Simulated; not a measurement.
# C4H7Al: molecular dynamics

Aim: follow the molecule's vibrations and see whether its bonds hold. The start is relaxed first. Runs: 40 steps of 2.5 fs under a Nosé-Hoover thermostat at 500 K; 250 steps of 0.5 fs under a Nosé-Hoover thermostat at 2000 K. SMILES of the start: C#[C][AlH][CH2]C.

All numbers below are computed with an electronic-structure code (UKS PBE/STO-3G).

### Step 1. Starting point

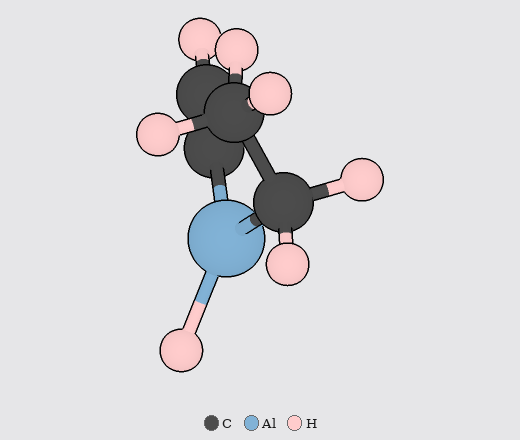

Start, viewed from a free direction; carbon dark grey, aluminium light blue, hydrogen pink.

Structure file:

```xyz
12

C    -0.9798    2.8373    1.0325
C    -0.3776    1.8682    1.0594
Al    0.6449    0.2437    1.1070
C     0.1871   -1.3348    0.0391
C     0.0572   -1.0221   -1.4598
H    -1.6031    3.7861    0.9845
H     2.0289    0.1775    2.0139
H    -0.8510   -1.6544    0.3843
H     0.8432   -2.1507    0.2562
H     1.0581   -0.6974   -1.7829
H    -0.6890   -0.2016   -1.6069
H    -0.2418   -1.9069   -1.9933
```

### Step 2. Relaxing the start

input.yaml

```yaml
crystal:
  periodic: [false, false, false]
  atoms:
    - { symbol: C, position_ang: [-0.9798, 2.8373, 1.0325] }
    - { symbol: C, position_ang: [-0.3776, 1.8682, 1.0594] }
    - { symbol: Al, position_ang: [0.6449, 0.2437, 1.107] }
    - { symbol: C, position_ang: [0.1871, -1.3348, 0.0391] }
    - { symbol: C, position_ang: [0.0572, -1.0221, -1.4598] }
    - { symbol: H, position_ang: [-1.6031, 3.7861, 0.9845] }
    - { symbol: H, position_ang: [2.0289, 0.1775, 2.0139] }
    - { symbol: H, position_ang: [-0.851, -1.6544, 0.3843] }
    - { symbol: H, position_ang: [0.8432, -2.1507, 0.2562] }
    - { symbol: H, position_ang: [1.0581, -0.6974, -1.7829] }
    - { symbol: H, position_ang: [-0.689, -0.2016, -1.6069] }
    - { symbol: H, position_ang: [-0.2418, -1.9069, -1.9933] }
magnetization:
  spin_polarized: true
basis:
  gaussian: { orbitals: STO-3G }
hamiltonian:
  xc: pbe
relax:
  f_tol: 0.02
  max_steps: 40
output:
  orbitals: {}
```

On the command line:

```console
$ dft run input.yaml --threads 1 --pin off --max-ram 2048MiB --backend cpu --events-out ev --progress --plain --runs-dir out
```

The program printed, shortened:

```text
Warning: RAYON_NUM_THREADS=1 ignored (pool sized by the plan → 1); use --threads N
[...]
Functional definition: PBE
[...]
509 factors; integrals over basis functions are off by at most 1.5e-5 eV
[...]
mean field -10716.02689083 eV, -393.8067246540 hartree, gradient 3.7e-5 eV, S^2 0.000000; 0 other end points of the search recorded, 0 dependent functions left out
[...]
reference -10716.02691820 eV, -393.8067256599 hartree; 22, 22 occupied and 14, 14 virtual orbitals, 509 factors
relax step   1: F+E_penalty+E_count = -10716.02689083 eV  Δ(F+E_penalty+E_count) = +0.000e0 eV  max|allowed force component| = 1.150e1 eV/Å  Δτ_max = 0.0000 Å  (25 SCF iters, accepted)
[...]
relax step   5: F+E_penalty+E_count = -10716.92899694 eV  Δ(F+E_penalty+E_count) = -1.669e-4 eV  max|allowed force component| = 8.473e-2 eV/Å  Δτ_max = 0.0118 Å  (22 SCF iters, accepted)
[...]
relax step   6: F+E_penalty+E_count = -10716.92946680 eV  Δ(F+E_penalty+E_count) = -4.699e-4 eV  max|allowed force component| = 1.136e-2 eV/Å  Δτ_max = 0.0187 Å  (27 SCF iters, accepted)
509 factors; integrals over basis functions are off by at most 1.2e-5 eV
mean field -10716.92946680 eV, -393.8398937093 hartree, gradient 1.4e-5 eV, S^2 0.000000; 1 other end points of the search recorded, 0 dependent functions left out
[...]
reference -10716.92949389 eV, -393.8398947047 hartree; 22, 22 occupied and 14, 14 virtual orbitals, 509 factors
Total energy: -10716.92949389 eV, -393.8398947047 hartree
Atom 0 at    -0.984430     2.810122     0.988949 Å, force    -0.001931    -0.000119    -0.000821 eV/Å
Atom 1 at    -0.316425     1.787362     1.049288 Å, force    -0.003987    -0.001606    -0.000187 eV/Å
Atom 2 at     0.709454     0.216946     1.151973 Å, force     0.011364     0.002409    -0.004586 eV/Å
Atom 3 at     0.168544    -1.299439     0.093761 Å, force     0.004718     0.009061    -0.007559 eV/Å
Atom 4 at     0.050175    -0.984668    -1.430332 Å, force    -0.003462     0.000949    -0.001006 eV/Å
Atom 5 at    -1.578246     3.719920     0.936088 Å, force    -0.000177     0.001604    -0.001701 eV/Å
Atom 6 at     1.917824     0.216218     2.057922 Å, force     0.000690    -0.002680     0.006859 eV/Å
Atom 7 at    -0.818633    -1.664197     0.442172 Å, force    -0.000627    -0.007788     0.000569 eV/Å
Atom 8 at     0.870845    -2.145160     0.224256 Å, force    -0.006264     0.000612     0.004068 eV/Å
Atom 9 at     1.024048    -0.678285    -1.859875 Å, force     0.001236    -0.002141     0.000811 eV/Å
Atom 10 at    -0.670433    -0.165128    -1.618587 Å, force    -0.001275    -0.000058     0.007184 eV/Å
Atom 11 at    -0.295623    -1.868791    -2.001616 Å, force    -0.000283    -0.000244    -0.003631 eV/Å
Dipole moment:     0.060470    -0.114748     0.030221 e Å
```

Wall time 23 s (1 thread of Arm Neoverse V1, shared host); peak memory 0.13 GiB.

Relaxation path:

```csv
step,energy from step 1 (eV),largest force component (eV/Å)
1,0.0000,11.4951
2,-0.8348,1.4903
3,-0.8996,0.2734
4,-0.9019,0.0565
5,-0.9021,0.0847
6,-0.9026,0.0114
```

Step 1 is the start.

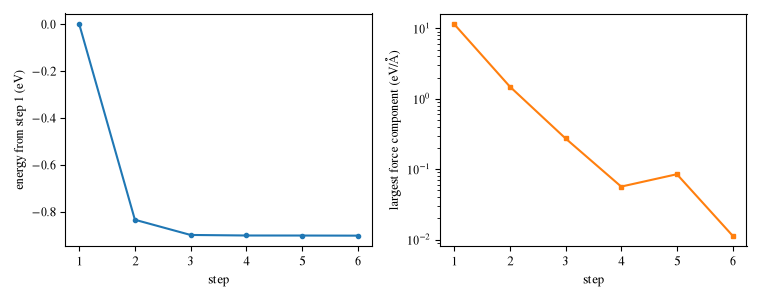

Energy and largest force along the relaxation.

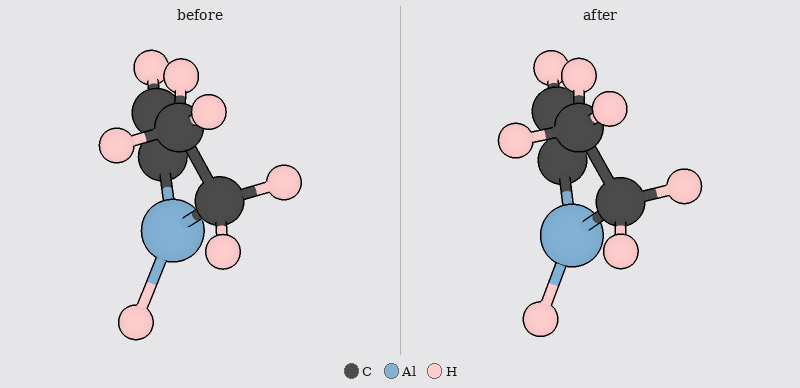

The structure before (left) and after (right), drawn at the same scale.

After: Bond lengths: C1–C2 1.223 Å, C2–Al3 1.879 Å, Al3–C4 1.927 Å, C4–C5 1.561 Å, C1–H6 1.088 Å, Al3–H7 1.510 Å, C4–H8 1.109 Å, C4–H9 1.107 Å, C5–H10 1.108 Å, C5–H11 1.107 Å, C5–H12 1.108 Å. Angles (14 of 17 angles, heavy atoms first): C1–C2–Al3 179.7°, C2–Al3–C4 118.3°, Al3–C4–C5 113.5°, C2–C1–H6 180.0°, C2–Al3–H7 118.0°, C4–Al3–H7 123.6°, Al3–C4–H8 109.7°, Al3–C4–H9 111.0°, C5–C4–H8 107.8°, C5–C4–H9 108.5°, C4–C5–H10 111.6°, C4–C5–H11 111.4°, C4–C5–H12 111.5°, H8–C4–H9 106.1°.

### Step 3. Run 1

40 steps of 2.5 fs under a Nosé-Hoover thermostat at 500 K, from the relaxed start.

input.yaml

```yaml
crystal:
  periodic: [false, false, false]
  atoms:
    - { symbol: C, position_ang: [-0.98443, 2.810122, 0.988949] }
    - { symbol: C, position_ang: [-0.316425, 1.787362, 1.049288] }
    - { symbol: Al, position_ang: [0.709454, 0.216946, 1.151973] }
    - { symbol: C, position_ang: [0.168544, -1.299439, 0.093761] }
    - { symbol: C, position_ang: [0.050175, -0.984668, -1.430332] }
    - { symbol: H, position_ang: [-1.578246, 3.71992, 0.936088] }
    - { symbol: H, position_ang: [1.917824, 0.216218, 2.057922] }
    - { symbol: H, position_ang: [-0.818633, -1.664197, 0.442172] }
    - { symbol: H, position_ang: [0.870845, -2.14516, 0.224256] }
    - { symbol: H, position_ang: [1.024048, -0.678285, -1.859875] }
    - { symbol: H, position_ang: [-0.670433, -0.165128, -1.618587] }
    - { symbol: H, position_ang: [-0.295623, -1.868791, -2.001616] }
magnetization:
  spin_polarized: true
basis:
  gaussian: { orbitals: STO-3G }
hamiltonian:
  xc: pbe
md:
  timestep: 2.5
  n_steps: 40
  ensemble: nvt_nose_hoover
  temperature: 500.0
  initial_velocities: maxwell_boltzmann
  seed: 950998
  nose_hoover: { tau: 20.0, chain_length: 3 }
```

On the command line:

```console
$ dft run input.yaml --threads 1 --pin off --max-ram 2048MiB --backend cpu --events-out ev --progress --plain --runs-dir out
```

The program printed, shortened:

```text
Warning: RAYON_NUM_THREADS=1 ignored (pool sized by the plan → 1); use --threads N
[...]
[... 1 set-up line as earlier in the session ...]
[...]
509 factors; integrals over basis functions are off by at most 1.7e-5 eV
[...]
mean field -10716.92947323 eV, -393.8398939456 hartree, gradient 1.0e-5 eV, S^2 0.000000; 0 other end points of the search recorded, 0 dependent functions left out
[...]
reference -10716.92950032 eV, -393.8398949409 hartree; 22, 22 occupied and 14, 14 virtual orbitals, 509 factors
md step     0: t =     0.00 fs  T =   500.0 K  F+E_penalty+E_count = -10716.92947323 eV  E_kin = 0.646300 eV  conserved = -10716.28317324 eV  (25 SCF iters)
[...]
md step    10: t =    25.00 fs  T =   788.6 K  F+E_penalty+E_count = -10715.81159811 eV  E_kin = 1.019391 eV  conserved = -10715.03643781 eV  (28 SCF iters)
[...]
Atom 2 at     0.733692     0.091293     1.145041 Å, force     0.589949     1.056777     0.825904 eV/Å
Atom 3 at     0.260750    -1.354833     0.043425 Å, force     0.216005    -0.929248    -0.156697 eV/Å
Atom 4 at     0.056287    -1.091083    -1.465261 Å, force    -0.232653    -0.269924    -0.270442 eV/Å
Atom 5 at    -5.256653    12.963135     0.496327 Å, force    -0.000004    -0.000003     0.000010 eV/Å
Atom 6 at     1.817760    -0.001442     2.208846 Å, force    -0.140586    -0.065948    -0.153884 eV/Å
Atom 7 at    -0.658004    -1.825481     0.435751 Å, force    -0.154997    -0.082529     0.071328 eV/Å
Atom 8 at     1.057745    -2.127488     0.152497 Å, force    -0.249218     0.106225    -0.044346 eV/Å
Atom 9 at     0.981686    -0.725268    -1.941215 Å, force     0.100232     0.068628    -0.104517 eV/Å
Atom 10 at    -0.742766    -0.348797    -1.649754 Å, force    -0.009587     0.033587    -0.014708 eV/Å
Atom 11 at    -0.234590    -2.037424    -1.974111 Å, force     0.051930     0.251022    -0.059610 eV/Å
Dipole moment:     0.116364    -0.306515    -0.008008 e Å
```

Wall time 2.5 min (1 thread of Arm Neoverse V1, shared host); peak memory 0.12 GiB.

### Step 4. The trajectory

One step in 3; energies are changes from step 0:

```csv
time (fs),T (K),potential energy change (meV/atom),conserved energy change (meV/atom)
0.0,500,0.0,0.00
7.5,346,33.6,16.11
15.0,320,83.1,58.63
22.5,615,52.8,49.59
30.0,525,281.5,257.50
37.5,30346,725.2,5811.12
45.0,3285,689.9,5796.39
52.5,1008,608.8,5786.04
60.0,402,595.7,5784.13
67.5,286,581.6,5781.59
75.0,237,575.1,5781.44
82.5,234,569.1,5781.42
90.0,260,562.8,5780.99
97.5,287,561.1,5781.61
100.0,299,560.8,5781.39
```

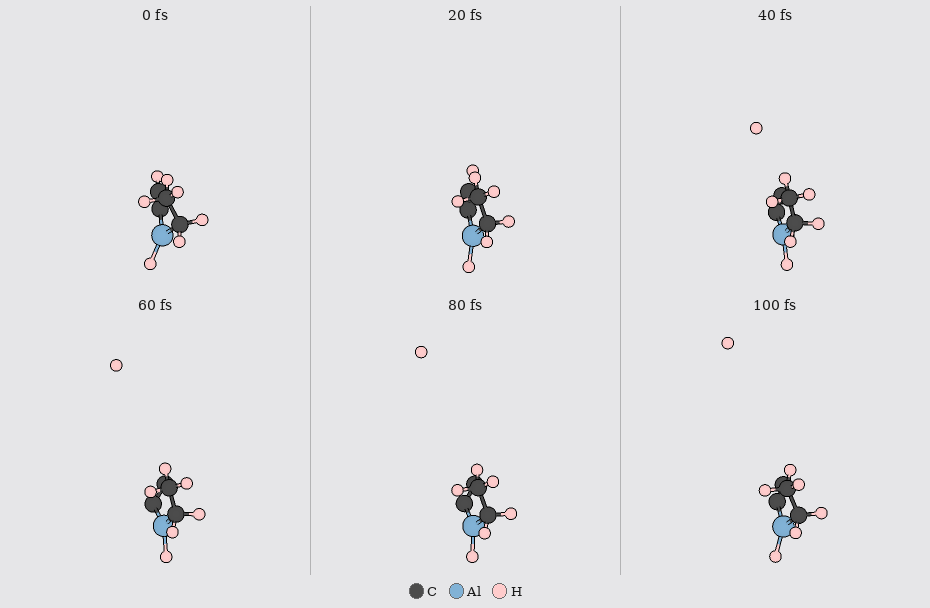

Six frames of the run, seen from a free direction. Sticks join atoms within a bonding distance in each frame.

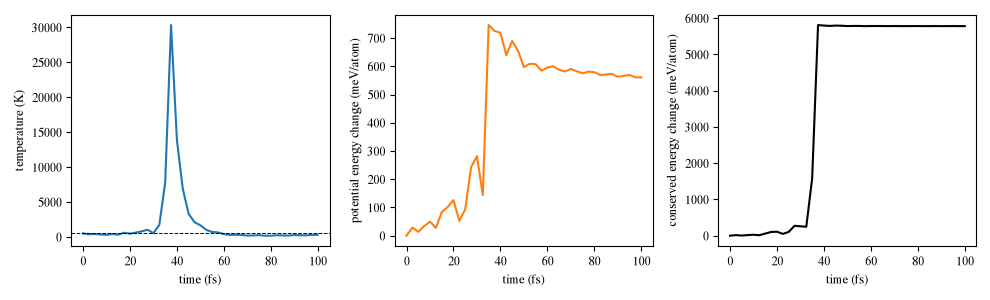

Time series of the run, each on its own scale. The dashed line is the set temperature.

Bonds that form or break, judged by distance (formed within 1.15 times the sum of covalent radii and held on average over 10 fs, broken when stretched by half; pairs already stretched at the start don't count as bonds):

```csv
time (fs),bond,event
37.5,C1–H6,breaks
```

### Step 5. Snapshots as a file

Extended XYZ, with forces in eV/Å:

```xyz
12
time_fs=12.5 T=395 dE=0.3348
C    -0.991    2.872    1.017   -2.511    1.381   -0.014
C    -0.288    1.881    1.098    1.109   -1.420    0.005
Al    0.705    0.234    1.203   -0.433   -0.188   -0.841
C     0.218   -1.295    0.016    0.669   -0.220    0.649
C     0.032   -1.116   -1.534   -0.091    0.814   -0.042
H    -1.878    3.590    0.973    1.827   -0.883    0.023
H     1.793    0.059    2.249   -0.157    0.126   -0.089
H    -0.763   -1.670    0.372   -0.171    0.138    0.154
H     0.903   -2.172    0.225   -0.271    0.770   -0.291
H     0.985   -0.950   -2.122   -0.636   -0.149    0.658
H    -0.632   -0.214   -1.693    0.448   -0.748   -0.211
H    -0.484   -2.015   -1.954    0.218    0.381   -0.001
12
time_fs=25.0 T=789 dE=1.1179
C    -1.045    2.874    1.060    8.145  -10.248    0.975
C    -0.218    1.933    1.141   -2.304    1.750   -0.411
Al    0.676    0.242    1.211   -0.072    0.251   -0.384
C     0.277   -1.234   -0.026   -2.757    0.589    0.503
C     0.001   -1.218   -1.592    0.281   -0.641    1.288
H    -1.586    3.636    0.979   -5.664    7.809   -0.751
H     1.559    0.014    2.439   -0.172   -0.037   -0.367
H    -0.704   -1.624    0.497    1.659    0.337   -0.939
H     1.025   -2.002    0.115    0.614   -0.885    0.377
H     0.962   -1.264   -2.087    0.922    0.092   -0.612
H    -0.534   -0.379   -2.005   -0.599    1.196    0.015
H    -0.551   -2.114   -1.932   -0.052   -0.213    0.306
12
time_fs=37.5 T=30346 dE=8.7027
C    -0.972    2.670    1.117  -17.319   16.364   -0.882
C    -0.166    1.937    1.162   16.869  -15.899    0.596
Al    0.631    0.260    1.186    0.350   -0.210    0.348
C     0.290   -1.155   -0.059    3.359   -0.700   -0.347
C     0.022   -1.301   -1.588   -0.133    1.062   -0.218
H    -2.340    5.908    0.909    0.013   -0.033    0.002
H     1.333   -0.125    2.491   -0.069    0.079   -0.426
H    -0.496   -1.683    0.407   -1.935   -1.046    1.226
H     1.183   -1.852    0.164   -1.013    0.732   -0.309
H     0.958   -1.458   -2.189   -0.529    0.210    0.392
H    -0.523   -0.400   -1.990    0.318   -0.666    0.026
H    -0.630   -2.190   -1.707    0.088    0.107   -0.406
12
time_fs=50.0 T=1654 dE=7.1667
C    -1.062    2.536    1.141    1.100   -0.457   -0.011
C     0.018    1.874    1.171   -2.110    2.670   -0.195
Al    0.644    0.200    1.176    1.202   -1.360    0.616
C     0.326   -1.189   -0.052   -1.280   -0.961    0.003
C     0.017   -1.295   -1.579   -0.118   -0.072   -0.021
H    -4.151   10.289    0.653    0.000    0.000    0.000
H     1.358   -0.196    2.467   -0.072    0.035   -0.297
H    -0.534   -1.698    0.485    0.446    0.216   -0.353
H     1.156   -1.866    0.142    0.601   -0.691    0.076
H     0.948   -1.426   -2.157    0.150    0.087   -0.026
H    -0.511   -0.429   -2.013   -0.137    0.223    0.125
H    -0.611   -2.196   -1.784    0.217    0.310    0.083
12
time_fs=62.5 T=276 dE=7.1989
C    -1.151    2.547    1.141    4.634   -2.219   -0.002
C     0.057    1.965    1.165   -4.445    1.481   -0.149
Al    0.684    0.142    1.181    0.041    0.688    0.141
C     0.319   -1.286   -0.051    0.224   -0.655    0.370
C     0.021   -1.267   -1.577    0.242    0.543    0.106
H    -4.654   11.505    0.582    0.000    0.000    0.000
H     1.439   -0.242    2.450   -0.076    0.134   -0.246
H    -0.556   -1.763    0.445   -0.045   -0.116   -0.016
H     1.148   -2.026    0.106   -0.371    0.261   -0.002
H     0.964   -1.311   -2.155   -0.026    0.127   -0.051
H    -0.546   -0.376   -1.906   -0.008    0.037    0.036
H    -0.570   -2.153   -1.845   -0.169   -0.281   -0.188
12
time_fs=75.0 T=237 dE=6.9008
C    -1.113    2.531    1.139    1.185   -0.467   -0.036
C     0.012    1.937    1.145   -1.112   -0.178   -0.173
Al    0.699    0.152    1.182   -0.068   -0.498   -0.287
C     0.303   -1.370   -0.028   -0.099    0.729    0.064
C     0.029   -1.226   -1.571   -0.147    0.069    0.279
H    -4.909   12.123    0.545    0.000    0.000    0.000
H     1.524   -0.194    2.417   -0.068    0.176   -0.196
H    -0.594   -1.854    0.406   -0.120    0.024    0.119
H     1.107   -2.112    0.118    0.179   -0.076   -0.013
H     0.964   -1.131   -2.159    0.014    0.015    0.127
H    -0.589   -0.330   -1.788   -0.011   -0.092   -0.021
H    -0.524   -2.116   -1.960    0.246    0.299    0.137
12
time_fs=87.5 T=191 dE=6.8773
C    -1.053    2.518    1.132   -4.075    3.062    0.079
C    -0.050    1.854    1.113    3.666   -3.043   -0.381
Al    0.705    0.142    1.163    0.494   -0.469    0.134
C     0.284   -1.376    0.005   -0.197    0.237    0.110
C     0.038   -1.167   -1.528    0.271    0.412    0.298
H    -5.091   12.562    0.520    0.000    0.000    0.000
H     1.641   -0.032    2.352   -0.082   -0.100   -0.212
H    -0.622   -1.860    0.442    0.140    0.092   -0.106
H     1.094   -2.126    0.117   -0.023    0.015    0.052
H     0.991   -0.949   -2.050   -0.065    0.050    0.028
H    -0.654   -0.328   -1.730   -0.032    0.020    0.029
H    -0.390   -2.064   -2.002   -0.096   -0.278   -0.032
12
time_fs=100.0 T=299 dE=6.7297
C    -1.044    2.560    1.120   -1.834    1.800    0.085
C    -0.117    1.769    1.057    1.663   -1.969   -0.178
Al    0.734    0.091    1.145    0.590    1.057    0.826
C     0.261   -1.355    0.043    0.216   -0.929   -0.157
C     0.056   -1.091   -1.465   -0.233   -0.270   -0.270
H    -5.257   12.963    0.496    0.000    0.000    0.000
H     1.818   -0.001    2.209   -0.141   -0.066   -0.154
H    -0.658   -1.825    0.436   -0.155   -0.083    0.071
H     1.058   -2.127    0.152   -0.249    0.106   -0.044
H     0.982   -0.725   -1.941    0.100    0.069   -0.104
H    -0.743   -0.349   -1.650   -0.010    0.034   -0.015
H    -0.235   -2.037   -1.974    0.052    0.251   -0.060
```

On run 1: The run blows up, reaching 30346 K, so it describes no real motion.

### Step 6. Run 2

250 steps of 0.5 fs under a Nosé-Hoover thermostat at 2000 K, from the relaxed start.

Changes to input.yaml since step 3:

```diff
@@ -22,8 +22,8 @@
 md:
-  timestep: 2.5
-  n_steps: 40
+  timestep: 0.5
+  n_steps: 250
   ensemble: nvt_nose_hoover
-  temperature: 500.0
+  temperature: 2000.0
   initial_velocities: maxwell_boltzmann
-  seed: 950998
-  nose_hoover: { tau: 20.0, chain_length: 3 }
+  seed: 2346
+  nose_hoover: { tau: 3.0, chain_length: 1 }
```

On the command line:

```console
$ dft run input.yaml --threads 1 --pin off --max-ram 2048MiB --backend cpu --events-out ev --progress --plain --runs-dir out
```

The program printed, shortened:

```text
Warning: RAYON_NUM_THREADS=1 ignored (pool sized by the plan → 1); use --threads N
[...]
[... 1 set-up line as earlier in the session ...]
[...]
509 factors; integrals over basis functions are off by at most 1.7e-5 eV
[...]
mean field -10716.92947323 eV, -393.8398939456 hartree, gradient 1.0e-5 eV, S^2 0.000000; 0 other end points of the search recorded, 0 dependent functions left out
[...]
reference -10716.92950032 eV, -393.8398949409 hartree; 22, 22 occupied and 14, 14 virtual orbitals, 509 factors
md step     0: t =     0.00 fs  T =  2000.0 K  F+E_penalty+E_count = -10716.92947323 eV  E_kin = 2.585200 eV  conserved = -10714.34427326 eV  (25 SCF iters)
[...]
md step    18: t =     9.00 fs  T =  2625.0 K  F+E_penalty+E_count = -10714.18141424 eV  E_kin = 3.393015 eV  conserved = -10714.32391489 eV  (30 SCF iters)
[...]
md step    36: t =    18.00 fs  T =  1289.5 K  F+E_penalty+E_count = -10713.41494098 eV  E_kin = 1.666853 eV  conserved = -10714.31880750 eV  (29 SCF iters)
[...]
md step    54: t =    27.00 fs  T =  2098.6 K  F+E_penalty+E_count = -10714.23552066 eV  E_kin = 2.712663 eV  conserved = -10714.32717627 eV  (29 SCF iters)
[...]
md step    72: t =    36.00 fs  T =  1386.6 K  F+E_penalty+E_count = -10715.00179946 eV  E_kin = 1.792365 eV  conserved = -10714.32976428 eV  (30 SCF iters)
md step    73: t =    36.50 fs  T =  1477.1 K  F+E_penalty+E_count = -10715.05181232 eV  E_kin = 1.909351 eV  conserved = -10714.33065431 eV  (30 SCF iters)
md step    74: t =    37.00 fs  T =  1580.8 K  F+E_penalty+E_count = -10715.08582810 eV  E_kin = 2.043387 eV  conserved = -10714.33170917 eV  (30 SCF iters)
```

### Step 7. The output, continued: dynamics from the start

Output, continued, shortened:

```text
md step    75: t =    37.50 fs  T =  1682.3 K  F+E_penalty+E_count = -10715.08497064 eV  E_kin = 2.174594 eV  conserved = -10714.33206757 eV  (30 SCF iters)
[...]
md step    99: t =    49.50 fs  T =  2315.5 K  F+E_penalty+E_count = -10714.83312738 eV  E_kin = 2.993010 eV  conserved = -10714.32513570 eV  (28 SCF iters)
[...]
md step   123: t =    61.50 fs  T =  2394.6 K  F+E_penalty+E_count = -10715.09912872 eV  E_kin = 3.095262 eV  conserved = -10714.33509564 eV  (28 SCF iters)
[...]
md step   147: t =    73.50 fs  T =  1526.6 K  F+E_penalty+E_count = -10714.26886814 eV  E_kin = 1.973319 eV  conserved = -10714.32695740 eV  (29 SCF iters)
[...]
md step   171: t =    85.50 fs  T =  2071.0 K  F+E_penalty+E_count = -10713.25266879 eV  E_kin = 2.677024 eV  conserved = -10714.32228990 eV  (30 SCF iters)
md step   172: t =    86.00 fs  T =  2058.0 K  F+E_penalty+E_count = -10713.26337020 eV  E_kin = 2.660162 eV  conserved = -10714.32035987 eV  (28 SCF iters)
md step   173: t =    86.50 fs  T =  2068.4 K  F+E_penalty+E_count = -10713.30889952 eV  E_kin = 2.673580 eV  conserved = -10714.31846174 eV  (30 SCF iters)
```

(Part 1 of 2 ends here.)
